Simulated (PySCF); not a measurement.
**Excited-state calculation, with input and output: Ag₁₄Cl₁₃ (charge +1)**

The run: excited-state calculation of Ag₁₄Cl₁₃ (3x3x3 AgCl rock-salt block), charge +1. Method and program: TDA PBE0/def2-SVP, vertical, gas phase, core orbitals frozen in the response, virtual orbitals cut by energy (PySCF 2.14.0).

The geometry comes from this level: GFN2-xTB.

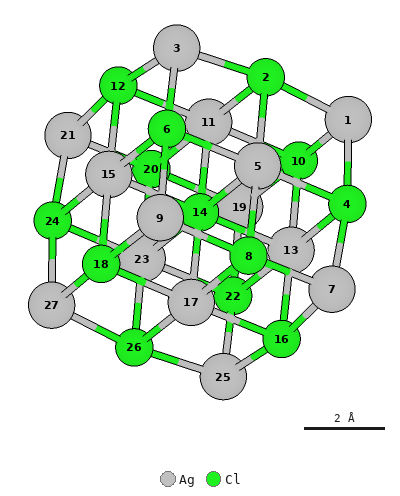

**Figure 1.** The input geometry (ball-and-stick view, seen at a tilt; atoms are numbered from 1 in the order of the input). Sticks mark near contacts. Bond lengths as drawn: Ag–Cl 2.58 to 2.73 Å.

## Input
```
{"job": {"kind": "uv", "basis": "def2-SVP", "grid": 1, "kgrid": 0, "vcut": 1.5, "nstates": 6, "ntriplets": 2, "tda": true, "delta": [], "pop": true, "xc": "PBE0"}, "charge": 1, "multiplicity": 1}
Ag    -2.570504    -2.569898    -2.573397
Cl    -2.703358    -2.700675    -0.003011
Ag    -2.572142    -2.572422     2.569020
Cl    -2.702704     0.000783    -2.705283
Ag    -2.730914     0.000503     0.000095
Cl    -2.704990    -0.000633     2.700543
Ag    -2.571224     2.573104    -2.572249
Cl    -2.703028     2.703510    -0.000345
Ag    -2.570265     2.569446     2.571075
Cl    -0.000599    -2.702905    -2.702065
Ag    -0.001060    -2.731272    -0.000829
Cl     0.000033    -2.704548     2.702468
Ag    -0.001222     0.000827    -2.729034
Cl     0.000848     0.000897    -0.000608
Ag    -0.001814     0.001341     2.731849
Cl    -0.001619     2.703630    -2.701187
Ag     0.000605     2.730959     0.001911
Cl    -0.001394     2.702275     2.704260
Ag     2.571715    -2.569850    -2.569763
Cl     2.703231    -2.701627     0.002406
Ag     2.571149    -2.570193     2.573284
Cl     2.701288     0.001255    -2.702190
Ag     2.731497     0.002768     0.003536
Cl     2.700091    -0.000438     2.703559
Ag     2.571069     2.573785    -2.569994
Cl     2.701641     2.703355     0.000872
Ag     2.571729     2.571877     2.572374
```

The first line tells a small driver script what to run in PySCF; the rest is the geometry in Å.

Run on 8 CPU threads, shared host.

Launch command:
```bash
OMP_NUM_THREADS=8 python <driver script> task.json out
```

## The program's output
```
start: PBE on a coarse grid of 178846 points
cycle   1  E = -7989.2756226015  dE = -1.431e+02  |g| = 1.363e+01  |ddm| = 3.546e+01
cycle   2  E = -7543.7866372257  dE =  4.455e+02  |g| = 3.484e+01  |ddm| = 8.171e+02
cycle   3  E = -8023.1851555454  dE = -4.794e+02  |g| = 5.892e+00  |ddm| = 8.268e+02
cycle   4  E = -7971.8719320474  dE =  5.131e+01  |g| = 1.527e+01  |ddm| = 2.415e+01
cycle   5  E = -8027.6044398130  dE = -5.573e+01  |g| = 5.569e+00  |ddm| = 1.671e+01
cycle   6  E = -7921.3569946812  dE =  1.062e+02  |g| = 1.357e+01  |ddm| = 2.534e+01
cycle   7  E = -8035.5137409628  dE = -1.142e+02  |g| = 2.095e+00  |ddm| = 2.454e+01
cycle   8  E = -8029.3050230010  dE =  6.209e+00  |g| = 5.334e+00  |ddm| = 7.574e+00
cycle   9  E = -8032.8624641761  dE = -3.557e+00  |g| = 3.500e+00  |ddm| = 6.122e+00
cycle  10  E = -8036.4972972112  dE = -3.635e+00  |g| = 8.096e-01  |ddm| = 4.997e+00
cycle  11  E = -8036.6254256289  dE = -1.281e-01  |g| = 4.850e-01  |ddm| = 1.996e+00
cycle  12  E = -8036.6742706698  dE = -4.885e-02  |g| = 2.410e-01  |ddm| = 1.200e+00
cycle  13  E = -8036.6904752133  dE = -1.620e-02  |g| = 5.378e-02  |ddm| = 4.713e-01
cycle  14  E = -8036.6909304297  dE = -4.552e-04  |g| = 3.434e-02  |ddm| = 1.348e-01
cycle  15  E = -8036.6912426948  dE = -3.123e-04  |g| = 8.829e-03  |ddm| = 6.417e-02
final grid: 178846 points
cycle  16  E = -8037.0216943335  dE = -3.491e-02  |g| = 1.816e-01  |ddm| = 1.047e+00
cycle  17  E = -8037.0201864527  dE =  1.508e-03  |g| = 1.983e-01  |ddm| = 5.511e-01
cycle  18  E = -8037.0282758137  dE = -8.089e-03  |g| = 2.416e-02  |ddm| = 2.604e-01
cycle  19  E = -8037.0284161075  dE = -1.403e-04  |g| = 5.845e-03  |ddm| = 3.893e-02
cycle  20  E = -8037.0284232711  dE = -7.164e-06  |g| = 2.131e-03  |ddm| = 1.079e-02
cycle  21  E = -8037.0284155589  dE =  7.712e-06  |g| = 1.692e-04  |ddm| = 4.268e-03
cycle  22  E = -8037.0284176947  dE = -2.136e-06  |g| = 7.715e-05  |ddm| = 3.585e-04
converged SCF energy = -8037.0284176947

Static polarisability (au): isotropic 417.325, principal 417.221 417.348 417.407

Singlet excitations
state   eV       nm        f      main configurations
  1   3.3937    365.3   0.00000   H-2->L 0.81, H-3->L 0.10
  2   3.3940    365.3   0.00000   H->L 0.91
  3   3.3941    365.3   0.00000   H-1->L 0.86
  4   3.3978    364.9   0.00000   H-3->L 0.85, H-2->L 0.10
  5   3.4903    355.2   0.00000   H-4->L 0.94
  6   3.4905    355.2   0.00000   H-5->L 0.94

Triplet excitations (Tamm-Dancoff, eV): 3.3367 3.3368
```

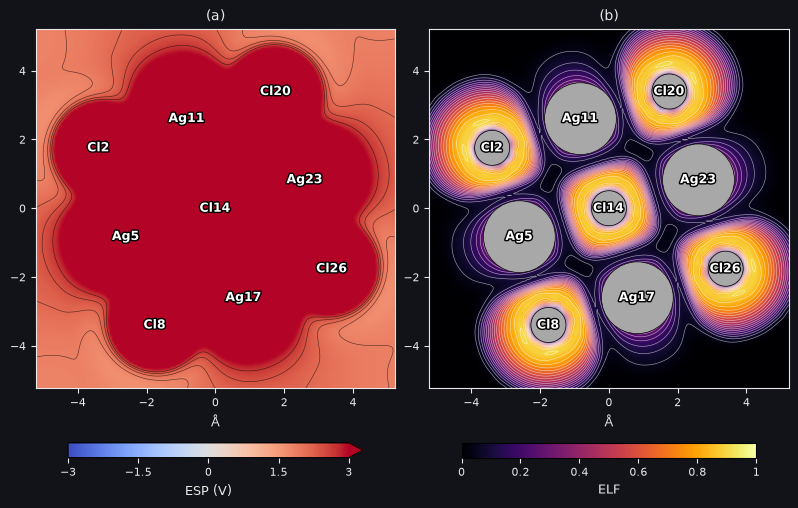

**Figure 2.** (a) molecular electrostatic potential; (b) ELF on the plane of atoms Cl2, Ag11 and Cl14. Grey discs, where drawn, cover atomic cores. The potential has no marked negative region in this plane.

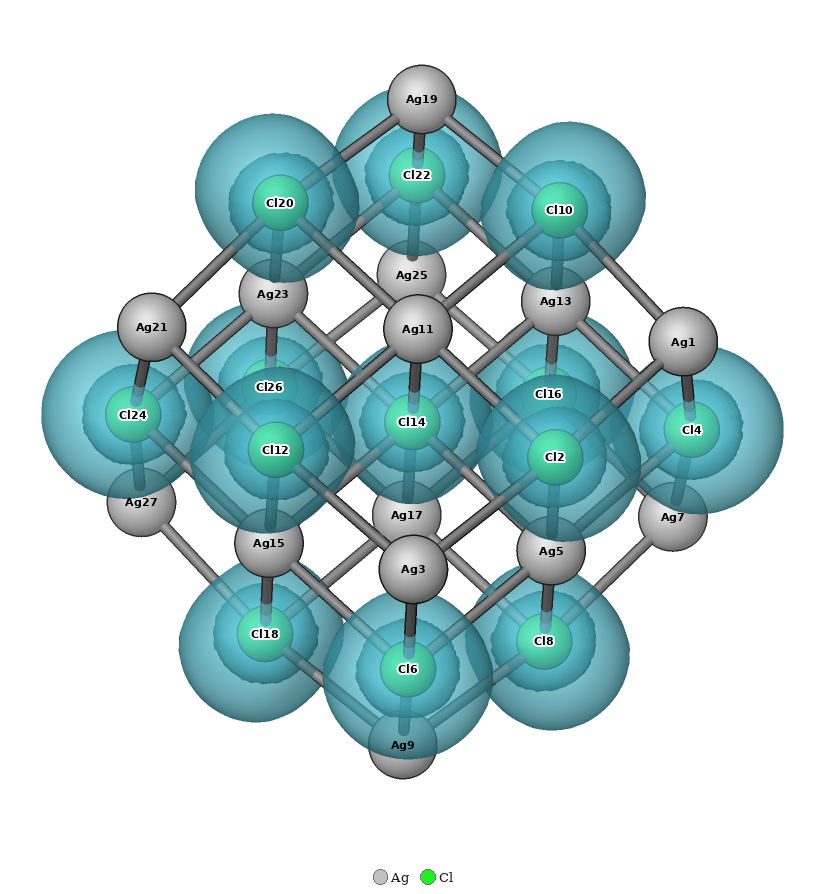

**Figure 3.** Isosurface of the electron localisation function at 0.75 (cyan), seen from the side. Core shells and regions of very low density are left out. Along the contacts the grid gives the following. Ag–Cl (2.58 Å): the ELF peaks at about 0.85 in the valence shell of Cl, 0.8 Å from its nucleus, and drops to about 0.10 between the two atoms, which marks ionic bonding with no shared pair. Ag–Cl (2.70 Å): the ELF peaks at about 0.90 in the valence shell of Cl, 0.8 Å from its nucleus, and drops to about 0.10 between the two atoms (a largely ionic contact).

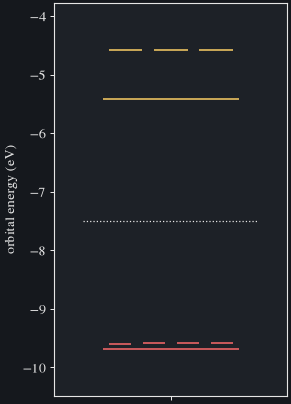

**Figure 4.** Orbital energies near the frontier; the dotted line parts filled from empty levels, and levels within 0.02 eV of each other stand side by side. Highest filled −9.59 eV, lowest empty −5.42 eV, 4.17 eV apart.

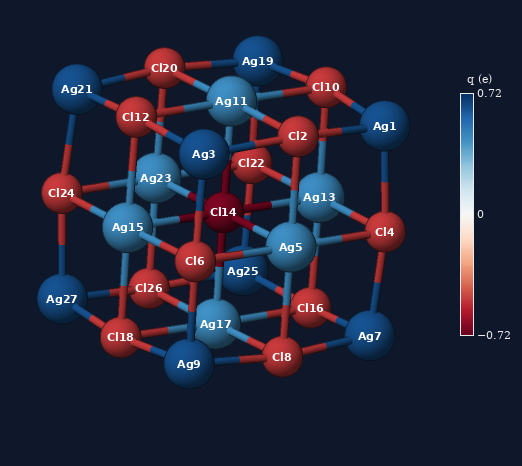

**Figure 5.** ESP-fitted charges, as the colour of each atom (ball-and-stick view, seen at a tilt; atoms are numbered from 1 in the order of the input). By element: Ag +0.46 to +0.63 and Cl −0.68 to −0.51 e.

## Summary

```csv
quantity,value
outcome,converged
total energy,−8037.028418 hartree
HOMO,−9.59 eV
LUMO,−5.42 eV
mean polarisability,417.33 a.u.
lowest singlet excitation,3.39 eV
wall time,3.6 min (CPU time 26 min)
peak memory,8.6 GiB
```

## Remarks

Spin–orbit coupling is left out, which matters for the heavy atoms.

Hardware: 8 threads of Arm Neoverse V2. The machine was shared with other jobs.
